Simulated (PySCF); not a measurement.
# CH4Be (BeMeH) at 6 levels

Aim: a comparison of 6 runs (MP2/STO-3G, BCCD(T)/STO-3G, CCSDT/STO-3G, QCISD(T)/STO-3G, CISD/STO-3G, CCSD(T)/STO-3G) of CH4Be (BeMeH). Input form: a Python script.

The calculation is run with PySCF 2.14.0.

3 further runs of the same task are left out: 3 set aside as unsound or not needed.

**1. The system as given**

CH4Be: 6 atoms, total charge 0, spin state singlet. As SMILES, `[H][Be][CH3]`. The Be1–C2 distance was set to 2.071 Å, away from the relaxed value.

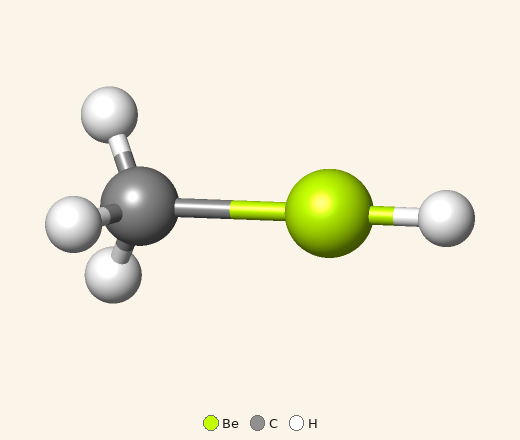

Viewed from a chosen angle; beryllium green, carbon grey, hydrogen white.

**2. A single-point energy at MP2/STO-3G (run 1)**

calc.py

```python
from pyscf import gto, scf, mp

mol = gto.Mole()
mol.atom = '''
Be    -0.019060     0.013368    -2.847638
C      0.003118     0.000397     1.065711
H     -0.813433     1.684596     1.932661
H      1.886117    -0.136741     1.899250
H     -1.040408    -1.565033     1.913442
H     -0.023727     0.007718    -5.267942
'''
mol.unit = 'bohr'
mol.verbose = 3
mol.basis = 'sto-3g'
mol.max_memory = 1860
mol.build()

myscf = scf.RHF(mol)
myscf.conv_tol = 1e-10
myscf.kernel()
if not myscf.converged:
    myscf = myscf.newton().run(myscf.mo_coeff, myscf.mo_occ)

pt = mp.MP2(myscf, frozen=1).run()
e_tot = pt.e_tot
print('Final energy', e_tot)
```

Command:

```console
$ OMP_NUM_THREADS=1 python calc.py
```

Output:

```text
converged SCF energy = -54.1133901380313
E(RMP2) = -54.1926700707778  E_corr = -0.0792799327464985
E(SCS-RMP2) = -54.2028671431196  E_corr = -0.0894770050883031
Final energy -54.19267007077777
```

Run time: 0.64 s. Hardware: 1 thread of Arm Neoverse V1, shared host; peak memory 0.14 GiB.

**3. The energy at BCCD(T)/STO-3G (run 2)**

input.py

```python
from pyscf import gto, scf, cc
from pyscf.cc.bccd import bccd_kernel_

molecule = gto.M(
    atom=[
    ('Be', (-0.010086, 0.007074, -1.506905)),
    ('C', (0.001650, 0.000210, 0.563950)),
    ('H', (-0.430450, 0.891450, 1.022720)),
    ('H', (0.998090, -0.072360, 1.005040)),
    ('H', (-0.550560, -0.828180, 1.012550)),
    ('H', (-0.012556, 0.004084, -2.787675)),
],
    basis='sto-3g',
    verbose=3,
    max_memory=1860,
)

mf = scf.RHF(molecule)
mf.conv_tol = 1e-10
mf.kernel()
if not mf.converged:
    mf = mf.newton().run(mf.mo_coeff, mf.mo_occ)

mycc = cc.CCSD(mf, frozen=1).run()
mycc = bccd_kernel_(mycc, diis=True)
e_t = mycc.ccsd_t()
energy = mycc.e_tot + e_t
print('Final energy', energy)
```

Command:

```console
$ OMP_NUM_THREADS=1 python input.py
```

Output:

```text
converged SCF energy = -54.1133901579137
E(CCSD) = -54.22202041322881  E_corr = -0.1086302553151378
BCCD loop starts.

******** <class 'pyscf.cc.ccsd.CCSD'> ********
CC2 = 0
CCSD nocc = 6, nmo = 13
frozen orbitals 1
max_cycle = 50
direct = 0
conv_tol = 1e-07
conv_tol_normt = 1e-05
diis_space = 6
diis_start_cycle = 0
diis_start_energy_diff = 1e+09
Init E_corr(CCSD) = -0.108577067250387
cycle = 1  E_corr(CCSD) = -0.109354910512457  dE = -0.000777843262  norm(t1,t2) = 0.0170221
cycle = 2  E_corr(CCSD) = -0.109192905794248  dE = 0.000162004718  norm(t1,t2) = 0.00359533
cycle = 3  E_corr(CCSD) = -0.109141045121209  dE = 5.1860673e-05  norm(t1,t2) = 0.00154653
cycle = 4  E_corr(CCSD) = -0.109115841768208  dE = 2.5203353e-05  norm(t1,t2) = 0.000364773
cycle = 5  E_corr(CCSD) = -0.109107529345428  dE = 8.31242278e-06  norm(t1,t2) = 0.000137111
cycle = 6  E_corr(CCSD) = -0.109105566495004  dE = 1.96285042e-06  norm(t1,t2) = 3.4605e-05
cycle = 7  E_corr(CCSD) = -0.109105298605555  dE = 2.67889449e-07  norm(t1,t2) = 9.36476e-06
cycle = 8  E_corr(CCSD) = -0.109105261959936  dE = 3.66456184e-08  norm(t1,t2) = 2.83254e-06
CCSD converged
E(CCSD) = -54.22198414818345  E_corr = -0.1091052619599361
BCC iter:    0  E:     -54.221984148183  dE:    3.627e-05  |t1|:    2.050e-03

******** <class 'pyscf.cc.ccsd.CCSD'> ********
CC2 = 0
CCSD nocc = 6, nmo = 13
frozen orbitals 1
max_cycle = 50
direct = 0
conv_tol = 1e-07
conv_tol_normt = 1e-05
diis_space = 6
diis_start_cycle = 0
diis_start_energy_diff = 1e+09
Init E_corr(CCSD) = -0.109076607960399
cycle = 1  E_corr(CCSD) = -0.109035507455392  dE = 4.1100505e-05  norm(t1,t2) = 0.00186823
cycle = 2  E_corr(CCSD) = -0.109045611636304  dE = -1.01041809e-05  norm(t1,t2) = 0.000322861
cycle = 3  E_corr(CCSD) = -0.109049546598111  dE = -3.93496181e-06  norm(t1,t2) = 0.000115975
cycle = 4  E_corr(CCSD) = -0.109050983151445  dE = -1.43655333e-06  norm(t1,t2) = 2.16727e-05
cycle = 5  E_corr(CCSD) = -0.109051301706935  dE = -3.1855549e-07  norm(t1,t2) = 6.88631e-06
cycle = 6  E_corr(CCSD) = -0.1090513970065  dE = -9.52995647e-08  norm(t1,t2) = 1.91554e-06
CCSD converged
E(CCSD) = -54.22198675072152  E_corr = -0.1090513970064998
BCC iter:    1  E:     -54.221986750722  dE:   -2.603e-06  |t1|:    2.258e-04

******** <class 'pyscf.cc.ccsd.CCSD'> ********
CC2 = 0
CCSD nocc = 6, nmo = 13
frozen orbitals 1
max_cycle = 50
direct = 0
conv_tol = 1e-07
conv_tol_normt = 1e-05
diis_space = 6
diis_start_cycle = 0
diis_start_energy_diff = 1e+09
Init E_corr(CCSD) = -0.10905310531751
cycle = 1  E_corr(CCSD) = -0.109057023932461  dE = -3.91861495e-06  norm(t1,t2) = 0.000214444
cycle = 2  E_corr(CCSD) = -0.10905603773915  dE = 9.86193311e-07  norm(t1,t2) = 2.17834e-05
cycle = 3  E_corr(CCSD) = -0.109055766140161  dE = 2.71598989e-07  norm(t1,t2) = 6.83764e-06
cycle = 4  E_corr(CCSD) = -0.109055604804416  dE = 1.61335744e-07  norm(t1,t2) = 1.95731e-06
cycle = 5  E_corr(CCSD) = -0.109055569190435  dE = 3.56139815e-08  norm(t1,t2) = 6.09501e-07
CCSD converged
E(CCSD) = -54.22198669257433  E_corr = -0.1090555691904348
BCC iter:    2  E:     -54.221986692574  dE:    5.815e-08  |t1|:    1.332e-05

******** <class 'pyscf.cc.ccsd.CCSD'> ********
CC2 = 0
CCSD nocc = 6, nmo = 13
frozen orbitals 1
max_cycle = 50
direct = 0
conv_tol = 1e-07
conv_tol_normt = 1e-05
diis_space = 6
diis_start_cycle = 0
diis_start_energy_diff = 1e+09
Init E_corr(CCSD) = -0.1090555935313
cycle = 1  E_corr(CCSD) = -0.109055576650062  dE = 1.68812375e-08  norm(t1,t2) = 1.21473e-05
cycle = 2  E_corr(CCSD) = -0.109055587278053  dE = -1.06279907e-08  norm(t1,t2) = 1.35024e-06
CCSD converged
E(CCSD) = -54.22198667701853  E_corr = -0.1090555872780529
BCC iter:    3  E:     -54.221986677019  dE:    1.556e-08  |t1|:    3.872e-07
CCSD(T) correction = -0.000770990558112012
Final energy -54.22275766757663
```

Run time: 0.82 s. Hardware: 1 thread of Arm Neoverse V1, shared host; peak memory 0.13 GiB.

Runs 3 to 5 aren't shown in full; the table further down has their settings and results.

**4. The energy at CCSD(T)/STO-3G (run 6)**

start.xyz

```xyz
6

Be    -0.010086     0.007074    -1.506905
C      0.001650     0.000210     0.563950
H     -0.430450     0.891450     1.022720
H      0.998090    -0.072360     1.005040
H     -0.550560    -0.828180     1.012550
H     -0.012556     0.004084    -2.787675
```

input.py

```python
from pyscf import gto, cc

molecule = gto.M(
    atom='start.xyz',
    verbose=4,
    spin=0,
    max_memory=1860,
    basis='sto-3g',
)

mf = molecule.RHF()
mf.conv_tol = 1e-10
mf.kernel()
if not mf.converged:
    mf = mf.newton().run(mf.mo_coeff, mf.mo_occ)

mycc = cc.CCSD(mf, frozen=1)
mycc.kernel()
e_t = mycc.ccsd_t()
energy = mycc.e_tot + e_t
print(f'total energy: {energy:.8f} hartree')
```

Command:

```console
$ OMP_NUM_THREADS=1 python input.py
```

Output:

```text
PySCF version 2.14.0

[INPUT] num. atoms = 6
[INPUT] num. electrons = 14
[INPUT] charge = 0
[INPUT] spin (= nelec alpha-beta = 2S) = 0
[INPUT] symmetry False subgroup None
[INPUT] Mole.unit = angstrom
[INPUT] Symbol           X                Y                Z      unit          X                Y                Z       unit  Magmom
[INPUT]  1 Be    -0.010086000000   0.007074000000  -1.506905000000 AA   -0.019059777692   0.013367922605  -2.847637745738 Bohr   0.0
[INPUT]  2 C      0.001650000000   0.000210000000   0.563950000000 AA    0.003118048106   0.000396842486   1.065711047948 Bohr   0.0
[INPUT]  3 H     -0.430450000000   0.891450000000   1.022720000000 AA   -0.813432610319   1.684596353744   1.932660702115 Bohr   0.0
[INPUT]  4 H      0.998090000000  -0.072360000000   1.005040000000 AA    1.886116747667  -0.136740582374   1.899250344233 Bohr   0.0
[INPUT]  5 H     -0.550560000000  -0.828180000000   1.012550000000 AA   -1.040407615141  -1.565033381842   1.913442187428 Bohr   0.0
[INPUT]  6 H     -0.012556000000   0.004084000000  -2.787675000000 AA   -0.023727401220   0.007717641493  -5.267942274297 Bohr   0.0

nuclear repulsion = 21.1249621884587
number of shells = 10
number of NR pGTOs = 42
number of NR cGTOs = 14
basis = sto-3g
ecp = {}

******** <class 'pyscf.scf.hf.RHF'> ********
method = RHF
initial guess = minao
damping factor = 0
level_shift factor = 0
DIIS = <class 'pyscf.scf.diis.CDIIS'>
diis_start_cycle = 1
diis_space = 8
diis_damp = 0
SCF conv_tol = 1e-10
SCF conv_tol_grad = None
SCF max_cycles = 50
direct_scf = True
direct_scf_tol = 1e-13
Set gradient conv threshold to 1e-05
Initial guess from minao.
init E= -53.863842221499
  HOMO = -0.233187375201627  LUMO = 0.186009241265883  gap/eV = 11.40692
cycle= 1 E= -54.087745967934  delta_E= -0.224  |g|= 0.205  |ddm|= 2.54
  HOMO = -0.323276199181193  LUMO = 0.212727998790111  gap/eV = 14.58542
cycle= 2 E= -54.1112818135623  delta_E= -0.0235  |g|= 0.0574  |ddm|= 0.399
  HOMO = -0.350902808457228  LUMO = 0.218683052274242  gap/eV = 15.49922
cycle= 3 E= -54.1132606198521  delta_E= -0.00198  |g|= 0.0174  |ddm|= 0.129
  HOMO = -0.344891782318239  LUMO = 0.218690440796596  gap/eV = 15.33585
cycle= 4 E= -54.1133900209287  delta_E= -0.000129  |g|= 0.000569  |ddm|= 0.0314
  HOMO = -0.344605339146705  LUMO = 0.218664645908083  gap/eV = 15.32736
cycle= 5 E= -54.1133901550358  delta_E= -1.34e-07  |g|= 6.77e-05  |ddm|= 0.000895
  HOMO = -0.344640933142921  LUMO = 0.218630470834368  gap/eV = 15.32740
cycle= 6 E= -54.1133901578486  delta_E= -2.81e-09  |g|= 9.31e-06  |ddm|= 0.000152
  HOMO = -0.344642783141802  LUMO = 0.218632563921069  gap/eV = 15.32750
cycle= 7 E= -54.1133901579125  delta_E= -6.39e-11  |g|= 1.26e-06  |ddm|= 2.14e-05
  HOMO = -0.344642598834846  LUMO = 0.218632249965777  gap/eV = 15.32749
Extra cycle  E= -54.1133901579137  delta_E= -1.12e-12  |g|= 4.15e-07  |ddm|= 2.3e-06
converged SCF energy = -54.1133901579137

******** <class 'pyscf.cc.ccsd.CCSD'> ********
CC2 = 0
CCSD nocc = 6, nmo = 13
frozen orbitals 1
max_cycle = 50
direct = 0
conv_tol = 1e-07
conv_tol_normt = 1e-05
diis_space = 6
diis_start_cycle = 0
diis_start_energy_diff = 1e+09
Init t2, MP2 energy = -54.1926700920638  E_corr(MP2) -0.0792799341501155
Init E_corr(CCSD) = -0.0792799341502326
cycle = 1  E_corr(CCSD) = -0.098112055126368  dE = -0.018832121  norm(t1,t2) = 0.0469422
cycle = 2  E_corr(CCSD) = -0.104404240386266  dE = -0.00629218526  norm(t1,t2) = 0.0189012
cycle = 3  E_corr(CCSD) = -0.108602683545508  dE = -0.00419844316  norm(t1,t2) = 0.00853644
cycle = 4  E_corr(CCSD) = -0.10865139030128  dE = -4.87067558e-05  norm(t1,t2) = 0.00130952
cycle = 5  E_corr(CCSD) = -0.108627298952042  dE = 2.40913492e-05  norm(t1,t2) = 0.000442872
cycle = 6  E_corr(CCSD) = -0.108629285537718  dE = -1.98658568e-06  norm(t1,t2) = 0.000119703
cycle = 7  E_corr(CCSD) = -0.108630198992051  dE = -9.13454333e-07  norm(t1,t2) = 2.94676e-05
cycle = 8  E_corr(CCSD) = -0.108630255315138  dE = -5.63230865e-08  norm(t1,t2) = 7.79715e-06
CCSD converged
E(CCSD) = -54.22202041322881  E_corr = -0.1086302553151378
CCSD(T) correction = -0.000747466107093818
total energy: -54.22276788 hartree
```

Run time: 0.72 s. Hardware: 1 thread of Arm Neoverse V1, shared host; peak memory 0.15 GiB.

**5. All runs side by side**

```csv
run,level,energy (Eh),dipole moment (D) of the reference,HOMO energy (eV),LUMO energy (eV),wall time
1,MP2/STO-3G,-54.192670,0.01,-9.38,5.95,0.64 s
2,BCCD(T)/STO-3G,-54.222758,–,–,–,0.82 s
3,CCSDT/STO-3G,-54.223101,0.01,-9.38,5.95,0.96 s
4,QCISD(T)/STO-3G,-54.222788,0.01,-9.38,5.95,0.72 s
5,CISD/STO-3G,-54.216515,0.01,-9.38,5.95,0.66 s
6,CCSD(T)/STO-3G,-54.222768,0.01,-9.38,5.95,0.72 s
```

**6. Outcome**

| quantity | value |
| --- | --- |
| run 6: total energy | -54.22277 Eh |
| run 6: dipole moment (Hartree–Fock density) | 0.01 D |
| run 6: HOMO energy (Hartree–Fock orbitals) | -9.38 eV |
| run 6: LUMO energy (Hartree–Fock orbitals) | 5.95 eV |
| run 6: HOMO–LUMO gap (Hartree–Fock orbitals) | 15.33 eV |
| run 6: correlation energy (1 core orbital frozen) | -109.4 mEh |
| run 6: (T) correction | -0.75 mEh |
| run 6: T1 diagnostic | 0.006 |

In words: In runs 1, 2, 3, 4, 5, 6 the basis is minimal, so the values are rough. All runs together took 4.5 s, the longest 0.96 s.
